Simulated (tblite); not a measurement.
Geometry relaxation of C2H6NSi2 (part 1 of 2)

C2H6NSi2, multiplicity 2, SMILES N#C[SiH]C[SiH3], computed with GFN2-xTB geometry optimisation, gas phase (tblite 0.8.0).

It belongs to a series of runs on one base structure; here: H removed from Si.

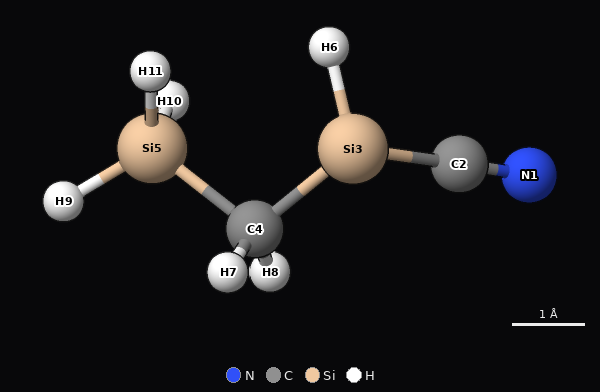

Fig. 1: The starting structure (ball-and-stick view, seen at a tilt; atoms are numbered from 1 in the order of the input). Bond lengths as drawn: C–H 1.10 Å, C–N 1.17 Å, C–Si 1.82 to 1.88 Å and H–Si 1.45 to 1.48 Å.

## Input
```
{"job": {"kind": "relax", "xc": "GFN2-xTB", "basis": "xTB"}, "charge": 0, "multiplicity": 2}
N      3.633300     0.872700    -0.328900
C      2.630000     0.499600     0.146700
Si     1.105600    -0.133300     0.915100
C     -0.050100    -0.878700    -0.325200
Si    -1.651500     0.106300    -0.194500
H      0.535700     1.023300     1.618800
H     -0.335600    -1.911400    -0.062600
H      0.277400    -0.792200    -1.369100
H     -2.752100    -0.588200    -0.842800
H     -1.509100     1.439400    -0.811200
H     -1.878300     0.365300     1.227700
```

The first line tells a small driver script what to run in tblite; the rest is the geometry in Å.

Hardware: 1 CPU thread, shared host.

Run as:
```bash
OMP_NUM_THREADS=1 python <driver script> task.json out
```

## Log
```
step      E/eV     max force
  0    -369.83468    2.580
  1    -369.75704    6.612
  2    -369.91262    0.475
  3    -369.92963    0.393
  4    -369.97744    0.334
  5    -369.98431    0.241
  6    -369.99802    0.237
  7    -370.00458    0.270
  8    -370.02009    0.381
  9    -370.03249    0.352
 10    -370.04373    0.208
 11    -370.05017    0.254
 12    -370.05431    0.227
 13    -370.05836    0.211
 14    -370.06294    0.223
 15    -370.06770    0.179
 16    -370.07179    0.181
 17    -370.07460    0.142
 18    -370.07662    0.148
 19    -370.07869    0.151
 20    -370.08109    0.131
 21    -370.08329    0.123
 22    -370.08480    0.105
 23    -370.08575    0.080
 24    -370.08656    0.091
 25    -370.08755    0.097
 26    -370.08858    0.088
 27    -370.08940    0.081
 28    -370.08998    0.084
 29    -370.09053    0.091
 30    -370.09114    0.088
 31    -370.09167    0.058
 32    -370.09194    0.034
 33    -370.09206    0.030
 34    -370.09217    0.035
 35    -370.09234    0.051
 36    -370.09254    0.051
 37    -370.09270    0.031
 38    -370.09280    0.036
 39    -370.09291    0.036
 40    -370.09310    0.042
 41    -370.09340    0.061
 42    -370.09376    0.061
 43    -370.09402    0.054
 44    -370.09419    0.043
 45    -370.09435    0.046
 46    -370.09468    0.065
 47    -370.09517    0.076
 48    -370.09562    0.054
 49    -370.09583    0.040
 50    -370.09595    0.034
 51    -370.09610    0.045
 52    -370.09636    0.063
 53    -370.09671    0.066
 54    -370.09702    0.051
 55    -370.09720    0.029
 56    -370.09733    0.027
 57    -370.09749    0.035
 58    -370.09778    0.075
 59    -370.09812    0.039
 60    -370.09839    0.171
 61    -370.09859    0.061
 62    -370.09885    0.040
 63    -370.09914    0.072
 64    -370.09936    0.083
 65    -370.09996    0.083
 66    -370.10050    0.083
 67    -370.10133    0.076
 68    -370.10190    0.058
 69    -370.10221    0.055
 70    -370.10236    0.056
 71    -370.10258    0.087
 72    -370.10313    0.115
 73    -370.10432    0.115
 74    -370.10515    0.078
 75    -370.10551    0.042
 76    -370.10563    0.035
 77    -370.10568    0.029
 78    -370.10575    0.021
 79    -370.10592    0.037
 80    -370.10603    0.030
 81    -370.10616    0.027
 82    -370.10624    0.025
 83    -370.10634    0.030
 84    -370.10648    0.038
 85    -370.10663    0.036
 86    -370.10675    0.036
 87    -370.10686    0.028
 88    -370.10700    0.062
 89    -370.10718    0.074
 90    -370.10738    0.098
 91    -370.10756    0.054
 92    -370.10772    0.084
 93    -370.10787    0.030
 94    -370.10800    0.034
 95    -370.10819    0.034
 96    -370.10843    0.083
 97    -370.10888    0.069
 98    -370.10942    0.290
 99    -370.10898    0.253
100    -370.11042    0.193
101    -370.11112    0.204
102    -370.11128    0.302
103    -370.11407    0.164
104    -370.11527    0.148
105    -370.10981    0.399
106    -370.11680    0.060
107    -370.11752    0.067
108    -370.11761    0.129
109    -370.11870    0.107
110    -370.11891    0.081
111    -370.11923    0.071
112    -370.11944    0.075
113    -370.11957    0.046
114    -370.11965    0.045
115    -370.11972    0.029
116    -370.11977    0.034
117    -370.11981    0.017
118    -370.11984    0.023
119    -370.11986    0.014
120    -370.11988    0.017
121    -370.11990    0.009
```

## Trajectory as extended XYZ (Å, eV, eV/Å), 43 of the 122 frames kept, from step=0 to step=121
```
11
Properties=species:S:1:pos:R:3:forces:R:3 step=0 energy=-369.83468
N     3.6333    0.8727   -0.3289   -1.7410  -0.7200   0.8870
C     2.6300    0.4996    0.1467    2.1990   0.7980  -1.0870
Si    1.1056   -0.1333    0.9151    0.4470   0.5160   0.5080
C    -0.0501   -0.8787   -0.3252   -0.8380  -0.5480  -0.4340
Si   -1.6515    0.1063   -0.1945   -0.5580   0.7770  -0.1330
H     0.5357    1.0233    1.6188    0.1550  -0.1390   0.2100
H    -0.3356   -1.9114   -0.0626    0.4360   0.2100  -0.4490
H     0.2774   -0.7922   -1.3691    0.1960  -0.4340   0.4130
H    -2.7521   -0.5882   -0.8428   -0.0980  -0.1050   0.0140
H    -1.5091    1.4394   -0.8112    0.0500  -0.2220   0.0180
H    -1.8783    0.3653    1.2277   -0.2480  -0.1330   0.0540
11
Properties=species:S:1:pos:R:3:forces:R:3 step=3 energy=-369.92963
N     3.6332    0.8699   -0.3268    0.0650  -0.0470   0.0120
C     2.6446    0.5043    0.1384    0.2890   0.1070  -0.1640
Si    1.1180   -0.1208    0.9238    0.0150   0.0590  -0.0960
C    -0.0734   -0.8839   -0.3310   -0.2160   0.2180   0.1540
Si   -1.6695    0.1273   -0.1981   -0.2920   0.1460  -0.0150
H     0.5409    1.0205    1.6280    0.1100  -0.0100   0.2530
H    -0.3221   -1.9113   -0.0774    0.2000  -0.1330  -0.2530
H     0.2854   -0.8082   -1.3576    0.1710  -0.3070   0.1760
H    -2.7566   -0.5916   -0.8424   -0.1460  -0.0580   0.0040
H    -1.5070    1.4358   -0.8127    0.0560   0.1120  -0.1190
H    -1.8881    0.3606    1.2298   -0.2520  -0.0880   0.0480
11
Properties=species:S:1:pos:R:3:forces:R:3 step=6 energy=-369.99802
N     3.6708    0.8668   -0.3348    0.0780  -0.0500   0.0030
C     2.6712    0.5157    0.1188   -0.0370   0.0250  -0.0310
Si    1.1269   -0.0980    0.9026    0.1050   0.1460  -0.0350
C    -0.1024   -0.8680   -0.3141   -0.0230   0.0710   0.0450
Si   -1.7168    0.1478   -0.2024    0.1170  -0.0290  -0.1050
H     0.5696    1.0119    1.6800    0.1360  -0.1000   0.1150
H    -0.2895   -1.9193   -0.1163   -0.0940  -0.0870   0.1990
H     0.3125   -0.8536   -1.3171    0.0460   0.1550  -0.1570
H    -2.7923   -0.6019   -0.8429   -0.0780   0.0480   0.0100
H    -1.4985    1.4571   -0.8362   -0.0580  -0.1580   0.0500
H    -1.9461    0.3442    1.2364   -0.1930  -0.0210  -0.0950
11
Properties=species:S:1:pos:R:3:forces:R:3 step=9 energy=-370.03249
N     3.7144    0.8493   -0.3383    0.0160  -0.0490   0.0040
C     2.6904    0.5347    0.0927    0.1200   0.0810  -0.0960
Si    1.1442   -0.0533    0.8660    0.0440  -0.0550   0.1720
C    -0.0975   -0.8665   -0.3026   -0.1420   0.1370  -0.0830
Si   -1.7269    0.1331   -0.2194   -0.1640   0.0990  -0.0130
H     0.6266    0.9819    1.7516    0.0520  -0.0270   0.0910
H    -0.2894   -1.9178   -0.0954    0.0300   0.0190   0.1810
H     0.3312   -0.8437   -1.3024   -0.0720   0.0420  -0.1440
H    -2.8424   -0.5973   -0.8427    0.1780   0.1050   0.0180
H    -1.5047    1.4545   -0.8515   -0.0660  -0.3230   0.1220
H    -2.0403    0.3278    1.2160    0.0050  -0.0290  -0.2520
11
Properties=species:S:1:pos:R:3:forces:R:3 step=12 energy=-370.05431
N     3.7476    0.8340   -0.3427    0.0050  -0.0160  -0.0300
C     2.7066    0.5524    0.0708   -0.0150  -0.0060   0.0270
Si    1.1592   -0.0314    0.8563    0.0160  -0.0830  -0.0080
C    -0.1025   -0.8539   -0.3026    0.0230   0.0830   0.0320
Si   -1.7434    0.1245   -0.2300   -0.0120  -0.0830   0.0330
H     0.6699    0.9581    1.8067    0.0320  -0.0290   0.0450
H    -0.2872   -1.9059   -0.0601    0.1010   0.2030   0.0090
H     0.3298   -0.8298   -1.3072   -0.1770  -0.0720   0.0400
H    -2.8582   -0.5851   -0.8447    0.0110  -0.0710  -0.1450
H    -1.5162    1.4242   -0.8509   -0.0090   0.0620  -0.0580
H    -2.1001    0.3156    1.1787    0.0250   0.0120   0.0540
11
Properties=species:S:1:pos:R:3:forces:R:3 step=14 energy=-370.06294
N     3.7575    0.8275   -0.3469   -0.0470  -0.0100  -0.0180
C     2.7124    0.5581    0.0654   -0.0530  -0.0550   0.0660
Si    1.1659   -0.0345    0.8572    0.0890   0.0990  -0.0080
C    -0.1058   -0.8380   -0.3006    0.0670   0.0510   0.0780
Si   -1.7536    0.1180   -0.2302    0.0590   0.0250  -0.0560
H     0.6859    0.9481    1.8277    0.0580  -0.0970  -0.0260
H    -0.2756   -1.8839   -0.0462    0.0120  -0.0010   0.0460
H     0.3110   -0.8330   -1.3082   -0.0920  -0.0020  -0.0390
H    -2.8570   -0.5868   -0.8592   -0.0590  -0.1320  -0.1700
H    -1.5217    1.4144   -0.8536   -0.0190   0.1030  -0.0680
H    -2.1135    0.3127    1.1687   -0.0180   0.0190   0.1950
11
Properties=species:S:1:pos:R:3:forces:R:3 step=17 energy=-370.07460
N     3.7738    0.8133   -0.3565   -0.0010   0.0210  -0.0440
C     2.7243    0.5649    0.0585    0.0540  -0.0330   0.0220
Si    1.1866   -0.0203    0.8525   -0.0330   0.0700  -0.0170
C    -0.1034   -0.8099   -0.2887   -0.0410  -0.0610   0.0050
Si   -1.7719    0.1117   -0.2370   -0.0620   0.0970   0.0140
H     0.7272    0.9161    1.8705    0.0270  -0.0450   0.0100
H    -0.2566   -1.8513   -0.0143   -0.0540  -0.1060   0.0770
H     0.2755   -0.8355   -1.3107    0.0330   0.0730  -0.0090
H    -2.8648   -0.6025   -0.9001    0.1180  -0.0360  -0.0390
H    -1.5345    1.4098   -0.8677   -0.0580   0.0330  -0.0130
H    -2.1508    0.3065    1.1674    0.0170  -0.0140  -0.0050
11
Properties=species:S:1:pos:R:3:forces:R:3 step=20 energy=-370.08109
N     3.7866    0.8077   -0.3692    0.0490   0.0230  -0.0480
C     2.7399    0.5648    0.0563   -0.0050  -0.0140   0.0070
Si    1.1931    0.0010    0.8408   -0.0660  -0.0690  -0.0810
C    -0.1089   -0.8051   -0.2800   -0.0820  -0.0030   0.0030
Si   -1.7878    0.1191   -0.2404    0.0600  -0.0590   0.0170
H     0.7583    0.8902    1.9024   -0.0080   0.0250   0.0590
H    -0.2555   -1.8479    0.0145   -0.0260   0.0830  -0.0430
H     0.2634   -0.8250   -1.3088   -0.0100  -0.0180   0.1230
H    -2.8551   -0.6164   -0.9278    0.1300   0.0090   0.0080
H    -1.5515    1.4143   -0.8789   -0.0590   0.0220   0.0160
H    -2.1771    0.3000    1.1652    0.0160   0.0020  -0.0610
11
Properties=species:S:1:pos:R:3:forces:R:3 step=23 energy=-370.08575
N     3.7911    0.8071   -0.3828   -0.0330  -0.0130   0.0160
C     2.7505    0.5602    0.0582   -0.0310   0.0000  -0.0400
Si    1.1913    0.0068    0.8302    0.0500   0.0280   0.0360
C    -0.1211   -0.7995   -0.2725    0.0530   0.0390   0.0360
Si   -1.7920    0.1233   -0.2404    0.0410   0.0090  -0.0250
H     0.7749    0.8742    1.9220    0.0130  -0.0210  -0.0120
H    -0.2596   -1.8384    0.0309   -0.0630   0.0150  -0.0470
H     0.2491   -0.8203   -1.2984    0.0180  -0.0540   0.0120
H    -2.8242   -0.6294   -0.9515    0.0210  -0.0220  -0.0030
H    -1.5724    1.4206   -0.8831   -0.0400   0.0060   0.0380
H    -2.1822    0.2978    1.1615   -0.0290   0.0130  -0.0100
11
Properties=species:S:1:pos:R:3:forces:R:3 step=26 energy=-370.08858
N     3.7951    0.8034   -0.3901   -0.0110  -0.0060  -0.0040
C     2.7529    0.5598    0.0493    0.0200   0.0240  -0.0470
Si    1.1988    0.0158    0.8278    0.0000  -0.0200   0.0860
C    -0.1199   -0.7893   -0.2622    0.0340  -0.0290  -0.0310
Si   -1.7902    0.1247   -0.2445   -0.0610   0.0410   0.0250
H     0.7924    0.8592    1.9401    0.0090  -0.0040  -0.0050
H    -0.2721   -1.8267    0.0350   -0.0300  -0.0250   0.0480
H     0.2451   -0.8268   -1.2877    0.0640  -0.0010  -0.0580
H    -2.8049   -0.6401   -0.9662    0.0020  -0.0330  -0.0100
H    -1.5929    1.4255   -0.8803   -0.0080   0.0480   0.0080
H    -2.1989    0.2972    1.1528   -0.0200   0.0040  -0.0130
11
Properties=species:S:1:pos:R:3:forces:R:3 step=29 energy=-370.09053
N     3.8015    0.7992   -0.3992   -0.0070   0.0020  -0.0250
C     2.7565    0.5621    0.0373   -0.0310   0.0050   0.0180
Si    1.2064    0.0226    0.8308    0.0060  -0.0860  -0.0280
C    -0.1175   -0.7836   -0.2568   -0.0310   0.0060  -0.0270
Si   -1.7952    0.1294   -0.2476    0.0170  -0.0100  -0.0280
H     0.8125    0.8438    1.9608   -0.0040   0.0270   0.0190
H    -0.2852   -1.8188    0.0477    0.0270   0.0350   0.0310
H     0.2496   -0.8304   -1.2835    0.0330  -0.0010   0.0170
H    -2.7893   -0.6532   -0.9810    0.0030  -0.0090   0.0010
H    -1.6126    1.4354   -0.8781    0.0030   0.0300   0.0090
H    -2.2212    0.2960    1.1437   -0.0150   0.0010   0.0130
11
Properties=species:S:1:pos:R:3:forces:R:3 step=32 energy=-370.09194
N     3.7920    0.8006   -0.4040   -0.0270   0.0050  -0.0200
C     2.7490    0.5618    0.0355   -0.0190  -0.0100   0.0260
Si    1.2079    0.0048    0.8397    0.0130  -0.0030  -0.0120
C    -0.1167   -0.7829   -0.2608    0.0050   0.0130   0.0240
Si   -1.7917    0.1340   -0.2494    0.0200   0.0120  -0.0210
H     0.8084    0.8482    1.9555    0.0100  -0.0090  -0.0140
H    -0.2923   -1.8141    0.0508    0.0120   0.0000  -0.0010
H     0.2607   -0.8358   -1.2836    0.0000   0.0020   0.0250
H    -2.7755   -0.6612   -0.9833   -0.0110   0.0110   0.0000
H    -1.6190    1.4476   -0.8704    0.0060  -0.0080   0.0070
H    -2.2173    0.2995    1.1440   -0.0090  -0.0120  -0.0150
11
Properties=species:S:1:pos:R:3:forces:R:3 step=35 energy=-370.09234
N     3.7873    0.8009   -0.4086   -0.0070   0.0100  -0.0220
C     2.7471    0.5615    0.0368    0.0220   0.0020  -0.0090
Si    1.2098    0.0017    0.8405   -0.0180   0.0060   0.0470
C    -0.1160   -0.7810   -0.2580    0.0010  -0.0190   0.0000
Si   -1.7898    0.1357   -0.2525   -0.0230  -0.0110   0.0170
H     0.8113    0.8463    1.9554    0.0070  -0.0070  -0.0030
H    -0.2923   -1.8121    0.0527    0.0000  -0.0100   0.0090
H     0.2632   -0.8366   -1.2795    0.0050   0.0070  -0.0020
H    -2.7741   -0.6614   -0.9846    0.0000   0.0160  -0.0050
H    -1.6204    1.4499   -0.8685    0.0140   0.0160  -0.0110
H    -2.2206    0.2979    1.1404   -0.0020  -0.0110  -0.0200
11
Properties=species:S:1:pos:R:3:forces:R:3 step=37 energy=-370.09270
N     3.7853    0.8004   -0.4182    0.0020   0.0130  -0.0190
C     2.7486    0.5624    0.0360    0.0100  -0.0030  -0.0170
Si    1.2131    0.0019    0.8426   -0.0090  -0.0020   0.0300
C    -0.1161   -0.7783   -0.2534   -0.0020  -0.0150  -0.0060
Si   -1.7920    0.1369   -0.2565   -0.0070  -0.0180   0.0140
H     0.8225    0.8390    1.9633   -0.0060   0.0130   0.0240
H    -0.2914   -1.8088    0.0606   -0.0100  -0.0050  -0.0010
H     0.2659   -0.8360   -1.2738   -0.0020   0.0000  -0.0030
H    -2.7738   -0.6617   -0.9902    0.0060   0.0150  -0.0170
H    -1.6233    1.4535   -0.8688    0.0170   0.0040  -0.0100
H    -2.2334    0.2933    1.1325    0.0010  -0.0020   0.0050
11
Properties=species:S:1:pos:R:3:forces:R:3 step=40 energy=-370.09310
N     3.7813    0.8026   -0.4297   -0.0140   0.0050  -0.0070
C     2.7495    0.5617    0.0340   -0.0400  -0.0120   0.0040
Si    1.2152    0.0005    0.8490    0.0260  -0.0010  -0.0330
C    -0.1160   -0.7777   -0.2497    0.0100   0.0130   0.0180
Si   -1.7934    0.1367   -0.2584    0.0280   0.0200  -0.0150
H     0.8295    0.8358    1.9722   -0.0090   0.0170   0.0260
H    -0.2922   -1.8073    0.0666   -0.0100  -0.0090  -0.0110
H     0.2677   -0.8358   -1.2696   -0.0030  -0.0060   0.0060
H    -2.7717   -0.6595   -0.9983    0.0010   0.0070  -0.0230
H    -1.6226    1.4563   -0.8696    0.0120  -0.0360   0.0110
H    -2.2418    0.2894    1.1276   -0.0020   0.0020   0.0230
11
Properties=species:S:1:pos:R:3:forces:R:3 step=43 energy=-370.09402
N     3.7566    0.8140   -0.4558   -0.0410  -0.0250   0.0240
C     2.7407    0.5552    0.0324   -0.0220   0.0270  -0.0180
Si    1.2176   -0.0114    0.8679   -0.0010   0.0120  -0.0310
C    -0.1119   -0.7816   -0.2410    0.0000   0.0040   0.0110
Si   -1.7856    0.1383   -0.2608    0.0030   0.0190   0.0040
H     0.8278    0.8428    1.9791    0.0100  -0.0170  -0.0120
H    -0.2990   -1.8117    0.0672    0.0080  -0.0060   0.0050
H     0.2757   -0.8382   -1.2596    0.0120  -0.0020   0.0100
H    -2.7639   -0.6471   -1.0134    0.0120   0.0030  -0.0140
H    -1.6098    1.4589   -0.8662    0.0200  -0.0200   0.0120
H    -2.2428    0.2834    1.1241   -0.0010   0.0050   0.0080
11
Properties=species:S:1:pos:R:3:forces:R:3 step=46 energy=-370.09468
N     3.7388    0.8169   -0.4703    0.0240  -0.0050  -0.0060
C     2.7292    0.5561    0.0285    0.0020   0.0360  -0.0310
Si    1.2183   -0.0163    0.8745   -0.0520   0.0030   0.0390
C    -0.1099   -0.7833   -0.2339   -0.0240  -0.0260  -0.0240
Si   -1.7808    0.1411   -0.2619   -0.0230  -0.0440   0.0260
H     0.8313    0.8419    1.9834    0.0060  -0.0170  -0.0030
H    -0.3023   -1.8139    0.0705    0.0130   0.0040   0.0130
H     0.2836   -0.8399   -1.2503    0.0000  -0.0040   0.0010
H    -2.7556   -0.6397   -1.0256    0.0220   0.0090  -0.0020
H    -1.6003    1.4596   -0.8623    0.0300   0.0380  -0.0090
H    -2.2469    0.2801    1.1214    0.0030   0.0060  -0.0050
11
Properties=species:S:1:pos:R:3:forces:R:3 step=49 energy=-370.09583
N     3.7086    0.8200   -0.5061    0.0150   0.0100  -0.0110
C     2.7071    0.5654    0.0117    0.0040   0.0100  -0.0010
Si    1.2177   -0.0198    0.8896   -0.0080   0.0090   0.0070
C    -0.1105   -0.7865   -0.2185   -0.0050  -0.0140  -0.0040
Si   -1.7784    0.1417   -0.2631    0.0060  -0.0090  -0.0150
H     0.8502    0.8312    2.0087   -0.0130  -0.0040   0.0130
H    -0.3047   -1.8158    0.0874    0.0050  -0.0090   0.0080
H     0.2959   -0.8431   -1.2299   -0.0290  -0.0190  -0.0090
H    -2.7374   -0.6226   -1.0613    0.0040  -0.0080   0.0110
H    -1.5751    1.4611   -0.8576    0.0190   0.0290   0.0200
H    -2.2680    0.2710    1.1131    0.0040   0.0050  -0.0180
11
Properties=species:S:1:pos:R:3:forces:R:3 step=52 energy=-370.09636
N     3.7073    0.8210   -0.5104   -0.0340   0.0030   0.0110
C     2.7047    0.5699    0.0081   -0.0060  -0.0050   0.0150
Si    1.2153   -0.0166    0.8905    0.0340   0.0090  -0.0520
C    -0.1120   -0.7896   -0.2174    0.0210   0.0100   0.0180
Si   -1.7777    0.1405   -0.2646    0.0210   0.0490  -0.0160
H     0.8498    0.8285    2.0149   -0.0140  -0.0040   0.0030
H    -0.3031   -1.8183    0.0914   -0.0030  -0.0110   0.0080
H     0.2903   -0.8470   -1.2301   -0.0060  -0.0210  -0.0070
H    -2.7339   -0.6217   -1.0655   -0.0150  -0.0120  -0.0030
H    -1.5665    1.4645   -0.8534    0.0060  -0.0200   0.0320
H    -2.2688    0.2716    1.1104   -0.0040   0.0030  -0.0100
11
Properties=species:S:1:pos:R:3:forces:R:3 step=55 energy=-370.09720
N     3.6776    0.8296   -0.5381   -0.0200   0.0160   0.0070
C     2.6847    0.5791   -0.0013    0.0270  -0.0040   0.0020
Si    1.2136   -0.0199    0.9000    0.0070   0.0060  -0.0150
C    -0.1100   -0.7990   -0.2066    0.0000   0.0040  -0.0110
Si   -1.7669    0.1452   -0.2711   -0.0070  -0.0020   0.0160
H     0.8493    0.8228    2.0281   -0.0100  -0.0190  -0.0160
H    -0.3056   -1.8269    0.1037   -0.0110   0.0160   0.0160
H     0.2929   -0.8613   -1.2189    0.0170  -0.0240  -0.0020
H    -2.7187   -0.6114   -1.0848    0.0030   0.0180  -0.0040
H    -1.5361    1.4754   -0.8348    0.0030  -0.0130   0.0010
H    -2.2754    0.2691    1.0978   -0.0090   0.0030   0.0050
11
Properties=species:S:1:pos:R:3:forces:R:3 step=58 energy=-370.09778
N     3.6447    0.8420   -0.5719    0.0620   0.0340  -0.0260
C     2.6687    0.5840   -0.0098    0.0000   0.0050   0.0030
Si    1.2163   -0.0253    0.9101   -0.0290  -0.0110   0.0230
C    -0.1075   -0.8037   -0.1949   -0.0110  -0.0130  -0.0150
Si   -1.7593    0.1490   -0.2746   -0.0050  -0.0310   0.0040
H     0.8548    0.8116    2.0427   -0.0100  -0.0140  -0.0080
H    -0.3122   -1.8277    0.1220   -0.0080   0.0120   0.0150
H     0.3037   -0.8765   -1.2035   -0.0040  -0.0220   0.0000
H    -2.7015   -0.5955   -1.1109    0.0060   0.0210   0.0000
H    -1.5113    1.4814   -0.8205    0.0050   0.0190  -0.0140
H    -2.2911    0.2635    1.0855   -0.0060   0.0000   0.0170
```

The GFN2-xTB geometry optimisation behind this (11 atoms in its input) took 0.63 s (wall time) on one thread of Arm Neoverse V1, with a peak memory of 0.17 GiB. The machine was shared, so the time is rough.
